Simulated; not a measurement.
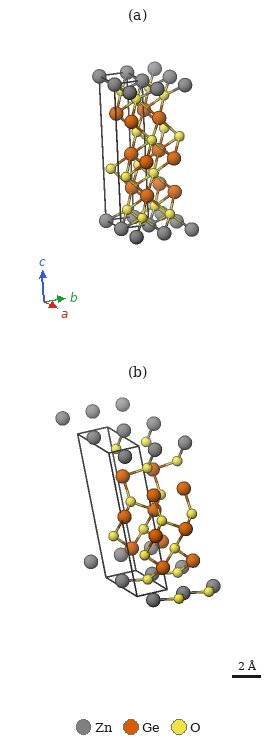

The structure of solid ZnGe3O4 (built on the SrPb3S4-166 type type) before (top) and after (bottom) a relaxation, at one scale.

The picture is a ball-and-stick view of the cell of the calculation, reduced to other axes, repeated 2 × 2 × 1 with one cell outlined, seen slightly off an axis. Lengths and directions refer to the drawn axes.

Case: shaken.

All numbers below come from DFT, PBEsol, plane waves, PAW. Settings: plane-wave cutoff 420 eV; k-point mesh 6 × 6 × 6; occupations fermi dirac; smearing width 0.05 eV; no spin polarisation; cell and atoms relaxed; force threshold 0.01 eV/Å; at most 120 steps.

Summarise the run.

Answer. The run was cut off at its time limit before the relaxation converged, so the last structure is only a point on the way. Over 66 accepted moves (77 points after the start) the energy falls by 322 meV per atom. Largest force component: 0.44 eV/Å at the start, 0.059 eV/Å at the end. The pressure goes from 3.88 to 0.03 GPa. The line search rejected the trial steps at points 17, 30, 36, 44, 49, 53, 55, 66 and more of the run. The SCF was repeated twice at an unchanged geometry on a basis and grid sized afresh for the cell, which shifted the energy by 46.6 meV per atom at most. The largest move relative to the cell is that of the Zn atom, 2.14 Å roughly along [−3 0 1]. By element the largest moves are Zn 2.14 Å, O 1.32 Å, Ge 1.15 Å. Cell: a 3.208 → 4.187 Å (+30.5 %), b 3.210 → 2.994 Å (−6.7 %), c 10.739 → 10.951 Å (+2.0 %), α 90.1° → 83.0°, β 97.7° → 123.3°, γ 119.7° → 98.2°. Volume +19.5 %. Some distances before and after: O–Zn 2.181 → 5.397 Å, O–Zn 2.124 → 4.560 Å, Ge–O 2.350 → 4.384 Å, Ge–O 3.924 → 1.933 Å. New bonds form, among them: Ge–O (3.92 → 1.93 Å). Bonds break, among them: Ge–O (2.26 → 3.32 Å), O–Zn (2.12 → 4.56 Å), O–Zn (2.14 → 3.80 Å), O–Zn (2.18 → 5.40 Å). Bond angles that change, for instance: Ge–O–Ge 177.4° → 123.6°, Zn–O–Ge 171.6° → 119.2°, Zn–O–Ge 87.3° → 128.4°. The space group stays P1 (No. 1).

The PBEsol relaxation behind this (8 atoms in its input) was stopped at its time limit after 15 min of wall time on 4 threads of Arm Neoverse V2, with a peak memory of 0.72 GiB. Command: `dft run input.yaml --threads 4 --pin off --max-ram 4608MiB --backend cpu --events-out ev --progress --plain --runs-dir out`. The host was shared, and the program was a development build.
